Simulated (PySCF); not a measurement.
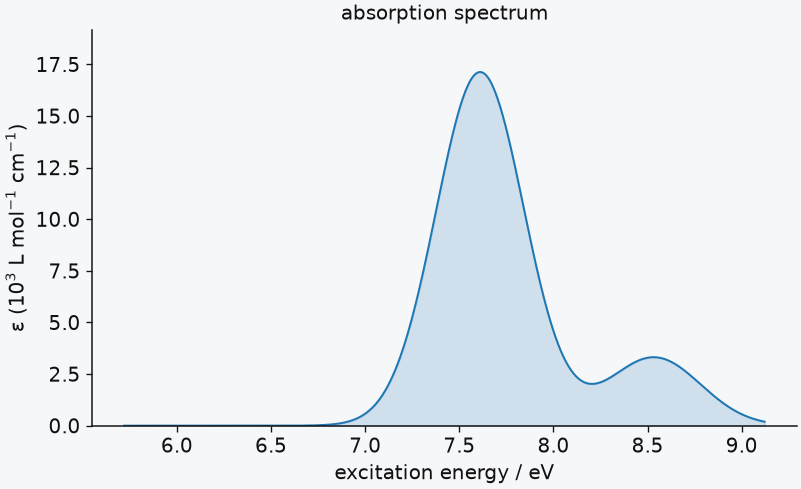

Computed absorption of BSiNH₆, SMILES BN[SiH3]. Vertical TDDFT excitations, ωB97X-D/def2-SVPD (IEF-PCM cyclohexane), PySCF, at a PBE0-D3(BJ)/def2-SVP geometry (no frequency check). Only the first 6 singlet excitations are included; each is broadened by a Gaussian of 1/e half-width 0.33 eV.

Question: Where is the maximum of the broadened curve, and how high is it?

Answer: At about 7.6 eV (163 nm), with ε near 17000 L mol⁻¹ cm⁻¹.

Question: Does any vertical transition fall in the visible?

Answer: No singlet lies below 3.1 eV (beyond 400 nm), so at this level no vertical transition falls in the visible.

Question: List the transitions behind the spectrum.

Answer:
| state | E (eV) | λ (nm) | f | main character |
| --- | --- | --- | --- | --- |
| S1 | 6.92 | 179 | 0.000 | HOMO−1 → LUMO (96 %) |
| S2 | 7.50 | 165 | 0.012 | HOMO → LUMO+1 (83 %) |
| S3 | 7.61 | 163 | 0.339 | HOMO → LUMO (88 %) |
| S4 | 8.46 | 147 | 0.014 | HOMO → LUMO+2 (34 %) |
| S5 | 8.47 | 146 | 0.026 | HOMO−1 → LUMO+1 (58 %) |
| S6 | 8.62 | 144 | 0.031 | HOMO → LUMO+3 (30 %) |

Note: core orbitals are frozen in the response.

Cost: the TDDFT wB97X-D/def2-SVPD run behind this (9 atoms in its input) needed 4.3 s on one thread of Arm Neoverse V2, with a peak memory of 0.51 GiB. The host was shared with other jobs, which can slow a run.
